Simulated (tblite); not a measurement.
## Geometry relaxation, with input and output: CH6GeSi

CH6GeSi, multiplicity 3, SMILES C[Si][GeH3], computed with GFN2-xTB geometry optimisation, gas phase (tblite 0.8.0).

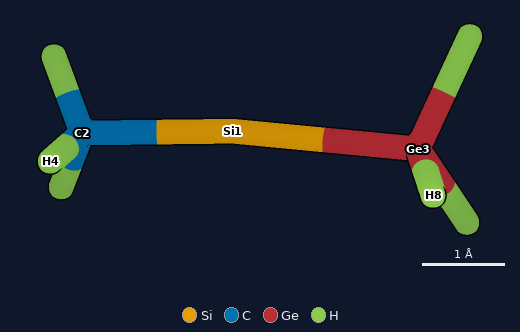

Figure 1. The starting structure (stick view, seen at a tilt; atoms are numbered from 1 in the order of the input). Sticks mark near contacts. Bond lengths as drawn: C–H 1.02 to 1.04 Å, C–Si 1.86 Å, Ge–H 1.49 to 1.53 Å and Ge–Si 2.33 Å.

The input
```
{"job": {"kind": "relax", "xc": "GFN2-xTB", "basis": "xTB"}, "charge": 0, "multiplicity": 3}
Si    -1.022257    -0.011524     0.718007
C     -0.245367     0.553032     2.305488
Ge    -2.328147    -0.589904    -1.122734
H     -0.972197     0.664830     3.022623
H      0.189515     1.483368     2.125971
H      0.449047    -0.127734     2.613156
H     -2.091683     0.419558    -2.216697
H     -3.764628    -0.600805    -0.722891
H     -1.903911    -1.976575    -1.598359
```

The first line tells a small driver script what to run in tblite; the rest is the geometry in Å.

Launched with:
```bash
OMP_NUM_THREADS=1 python <driver script> task.json out
```

Output
```
step      E/eV     max force
  0    -236.72105    2.545
  1    -236.96695    1.716
  2    -237.06748    1.388
  3    -237.13611    1.491
  4    -237.26418    1.358
  5    -237.32953    1.061
  6    -237.42014    0.585
  7    -237.44446    0.606
  8    -237.47284    0.497
  9    -237.49344    0.506
 10    -237.52057    0.593
 11    -237.54031    0.526
 12    -237.55691    0.443
 13    -237.56704    0.255
 14    -237.57283    0.277
 15    -237.57717    0.186
 16    -237.58129    0.237
 17    -237.58596    0.244
 18    -237.59142    0.222
 19    -237.59661    0.247
 20    -237.60187    0.230
 21    -237.60940    0.328
 22    -237.62114    0.447
 23    -237.63516    0.404
 24    -237.64766    0.276
 25    -237.65704    0.258
 26    -237.66580    0.321
 27    -237.67659    0.293
 28    -237.68486    0.222
 29    -237.68680    0.238
 30    -237.68969    0.121
 31    -237.69088    0.097
 32    -237.69328    0.142
 33    -237.69614    0.178
 34    -237.69960    0.176
 35    -237.70154    0.140
 36    -237.70291    0.091
 37    -237.70395    0.078
 38    -237.70508    0.101
 39    -237.70630    0.108
 40    -237.70733    0.077
 41    -237.70803    0.075
 42    -237.70845    0.051
 43    -237.70872    0.049
 44    -237.70895    0.046
 45    -237.70915    0.044
 46    -237.70929    0.039
 47    -237.70937    0.026
 48    -237.70942    0.025
 49    -237.70946    0.021
 50    -237.70952    0.023
 51    -237.70958    0.028
 52    -237.70965    0.023
 53    -237.70972    0.026
 54    -237.70977    0.025
 55    -237.70982    0.021
 56    -237.70987    0.021
 57    -237.70991    0.018
 58    -237.70994    0.016
 59    -237.70997    0.014
 60    -237.71000    0.023
 61    -237.71005    0.031
 62    -237.71011    0.029
 63    -237.71016    0.017
 64    -237.71019    0.018
 65    -237.71022    0.022
 66    -237.71029    0.027
 67    -237.71044    0.049
 68    -237.71078    0.080
 69    -237.71135    0.113
 70    -237.71206    0.117
 71    -237.71285    0.065
 72    -237.71324    0.068
 73    -237.71344    0.080
 74    -237.71386    0.076
 75    -237.71409    0.114
 76    -237.71474    0.038
 77    -237.71500    0.032
 78    -237.71527    0.023
 79    -237.71531    0.014
 80    -237.71533    0.006
```

Trajectory as extended XYZ (Å, eV, eV/Å), 11 of the 28 frames kept, from step=0 to step=80
```
9
Properties=species:S:1:pos:R:3:forces:R:3 step=0 energy=-236.72105
Si   -1.0223   -0.0115    0.7180    0.1900  -1.0960  -2.2670
C    -0.2454    0.5530    2.3055   -0.9770   0.6500  -0.9700
Ge   -2.3281   -0.5899   -1.1227    0.2590   0.2100   0.9000
H    -0.9722    0.6648    3.0226   -1.5740   0.2850   1.8890
H     0.1895    1.4834    2.1260    0.8880   1.4480  -0.0660
H     0.4490   -0.1277    2.6132    1.8020  -1.6090   0.8000
H    -2.0917    0.4196   -2.2167   -0.0910  -0.1930  -0.0400
H    -3.7646   -0.6008   -0.7229   -0.3670  -0.1160  -0.3140
H    -1.9039   -1.9766   -1.5984   -0.1300   0.4220   0.0690
9
Properties=species:S:1:pos:R:3:forces:R:3 step=9 energy=-237.49344
Si   -0.6354   -0.1973    0.5784   -0.2010  -0.2060  -0.3910
C    -0.2724    0.5732    2.2910    0.3990   0.0620   0.2670
Ge   -2.3691   -0.5251   -1.0043   -0.0100  -0.0440  -0.0090
H    -1.0435    0.6739    3.0432   -0.4380  -0.1450  -0.2070
H     0.2002    1.5445    2.2010    0.0430   0.1760  -0.0820
H     0.4725   -0.0972    2.7061    0.1780   0.0200   0.2580
H    -2.1698    0.3515   -2.2397   -0.0980   0.0290   0.1210
H    -3.8997   -0.6380   -0.8543    0.2200   0.0570  -0.0320
H    -1.9724   -1.8713   -1.5967   -0.0930   0.0520   0.0740
9
Properties=species:S:1:pos:R:3:forces:R:3 step=15 energy=-237.57717
Si   -0.5651   -0.2519    0.5653    0.0410  -0.0450  -0.0780
C    -0.2135    0.5633    2.2942   -0.0740  -0.0470  -0.1650
Ge   -2.3688   -0.5165   -0.9852    0.1430  -0.0070   0.1080
H    -1.1196    0.6138    2.8880   -0.0760  -0.0270   0.0360
H     0.1882    1.5697    2.2101   -0.0030  -0.0090  -0.0430
H     0.5116   -0.0457    2.8278   -0.0410   0.0590   0.0210
H    -2.2235    0.3614   -2.2103    0.0620   0.1260  -0.0040
H    -3.8789   -0.6231   -0.8821   -0.0850   0.0480   0.1510
H    -2.0201   -1.8568   -1.5833    0.0310  -0.0980  -0.0250
9
Properties=species:S:1:pos:R:3:forces:R:3 step=24 energy=-237.64766
Si   -0.3886   -0.3784    0.4911    0.0030   0.0120   0.2020
C    -0.2597    0.5274    2.2067   -0.1610  -0.0180  -0.2230
Ge   -2.2817   -0.5416   -0.9273    0.1510  -0.0070  -0.0080
H    -1.2359    0.5468    2.6806   -0.1040  -0.0930   0.0300
H     0.0411    1.5651    2.0767    0.1700  -0.0960   0.0840
H     0.4264    0.0170    2.8798   -0.0080   0.1680  -0.1300
H    -2.1626    0.4785   -2.0624   -0.0370  -0.1700   0.0420
H    -3.7768   -0.5085   -0.6163    0.1170  -0.0370   0.0230
H    -2.0518   -1.8921   -1.6043   -0.1320   0.2390  -0.0200
9
Properties=species:S:1:pos:R:3:forces:R:3 step=33 energy=-237.69614
Si   -0.2683   -0.5013    0.4890    0.0290  -0.0130   0.0720
C    -0.3294    0.5136    2.1258    0.0600  -0.0800  -0.1190
Ge   -2.1769   -0.5486   -0.8747    0.1200   0.0020  -0.1310
H    -1.3409    0.4709    2.5134   -0.0910   0.0570   0.0730
H    -0.0564    1.5542    1.9732   -0.0130  -0.0020   0.0320
H     0.3347    0.0918    2.8711    0.0430   0.0340   0.0530
H    -2.1200    0.5163   -1.9549   -0.0540  -0.0480  -0.0190
H    -3.5905   -0.4424   -0.3616   -0.0440  -0.0140   0.0480
H    -2.1420   -1.8403   -1.6567   -0.0500   0.0660  -0.0080
9
Properties=species:S:1:pos:R:3:forces:R:3 step=42 energy=-237.70845
Si   -0.2557   -0.5567    0.5159    0.0110  -0.0180   0.0460
C    -0.3481    0.5021    2.1247    0.0090   0.0100  -0.0290
Ge   -2.1239   -0.5443   -0.9108    0.0160  -0.0190  -0.0180
H    -1.3633    0.4812    2.5143   -0.0010  -0.0290   0.0170
H    -0.0855    1.5398    1.9374    0.0150   0.0260  -0.0110
H     0.3204    0.1262    2.8931   -0.0220  -0.0080  -0.0080
H    -2.1487    0.5275   -1.9824   -0.0380  -0.0050   0.0100
H    -3.4833   -0.4413   -0.2592   -0.0100   0.0290  -0.0100
H    -2.2015   -1.8202   -1.7084    0.0210   0.0130   0.0030
9
Properties=species:S:1:pos:R:3:forces:R:3 step=48 energy=-237.70942
Si   -0.2545   -0.5677    0.5254   -0.0070  -0.0150   0.0050
C    -0.3484    0.5038    2.1245   -0.0010  -0.0100  -0.0090
Ge   -2.1164   -0.5461   -0.9142   -0.0120   0.0210   0.0010
H    -1.3627    0.4783    2.5166   -0.0050   0.0050  -0.0010
H    -0.0857    1.5412    1.9320   -0.0030  -0.0040   0.0020
H     0.3176    0.1288    2.8953    0.0090   0.0090  -0.0040
H    -2.1656    0.5284   -1.9829    0.0020  -0.0040   0.0020
H    -3.4749   -0.4327   -0.2592    0.0010  -0.0030   0.0040
H    -2.1992   -1.8197   -1.7128    0.0160  -0.0010   0.0010
9
Properties=species:S:1:pos:R:3:forces:R:3 step=57 energy=-237.70991
Si   -0.2704   -0.5817    0.5355   -0.0020   0.0000   0.0030
C    -0.3481    0.5026    2.1264    0.0040  -0.0090  -0.0020
Ge   -2.1206   -0.5375   -0.9161    0.0010   0.0140  -0.0050
H    -1.3585    0.4836    2.5292    0.0050  -0.0020   0.0050
H    -0.0845    1.5381    1.9253    0.0010  -0.0030  -0.0080
H     0.3266    0.1300    2.8910   -0.0070   0.0140   0.0020
H    -2.1735    0.5305   -1.9921    0.0030  -0.0040   0.0170
H    -3.4824   -0.4356   -0.2657   -0.0010  -0.0060  -0.0080
H    -2.1783   -1.8157   -1.7089   -0.0050  -0.0040  -0.0040
9
Properties=species:S:1:pos:R:3:forces:R:3 step=66 energy=-237.71029
Si   -0.2750   -0.6042    0.5453    0.0030  -0.0040   0.0200
C    -0.3495    0.4991    2.1230    0.0020  -0.0070  -0.0070
Ge   -2.1184   -0.5347   -0.9120    0.0090   0.0190  -0.0170
H    -1.3574    0.4817    2.5309   -0.0160   0.0010   0.0020
H    -0.0937    1.5317    1.8995    0.0070   0.0090   0.0100
H     0.3281    0.1453    2.8936    0.0130   0.0080  -0.0120
H    -2.1695    0.5438   -1.9787    0.0040  -0.0140   0.0230
H    -3.4811   -0.4414   -0.2654   -0.0170   0.0000   0.0020
H    -2.1732   -1.8071   -1.7118   -0.0060  -0.0130  -0.0210
9
Properties=species:S:1:pos:R:3:forces:R:3 step=72 energy=-237.71324
Si   -0.3912   -0.7495    0.6623   -0.0190   0.0330   0.0040
C    -0.3481    0.5036    2.1249    0.0170   0.0250   0.0210
Ge   -2.1332   -0.5446   -0.9045   -0.0190  -0.0460   0.0190
H    -1.3094    0.5231    2.6362    0.0340   0.0050  -0.0260
H    -0.1260    1.5130    1.7803   -0.0250  -0.0640   0.0020
H     0.4104    0.2277    2.8512   -0.0080   0.0140   0.0060
H    -2.1165    0.6227   -1.8714    0.0040  -0.0250  -0.0100
H    -3.5478   -0.5179   -0.3667   -0.0080   0.0240   0.0170
H    -2.1278   -1.7638   -1.7876    0.0230   0.0350  -0.0330
9
Properties=species:S:1:pos:R:3:forces:R:3 step=80 energy=-237.71533
Si   -0.4760   -0.8264    0.7404    0.0020  -0.0020   0.0000
C    -0.3448    0.5039    2.1270   -0.0040   0.0010  -0.0010
Ge   -2.1499   -0.5636   -0.8900   -0.0030   0.0010   0.0050
H    -1.2694    0.5555    2.6977    0.0030   0.0020   0.0000
H    -0.1563    1.4865    1.7002   -0.0010   0.0000   0.0000
H     0.4619    0.2800    2.8175   -0.0010  -0.0020   0.0000
H    -2.0765    0.6528   -1.7897   -0.0010   0.0040  -0.0020
H    -3.5934   -0.5540   -0.4296    0.0040  -0.0020  -0.0030
H    -2.0854   -1.7205   -1.8489    0.0000  -0.0020   0.0010
```

Summary

- outcome: converged
- total energy: −237.7153 eV
- hardware: 1 CPU thread, shared host
- wall time: 1.2 s
- peak memory: 0.18 GiB

Hardware: one thread of Arm Neoverse N1. The machine was shared with other jobs.
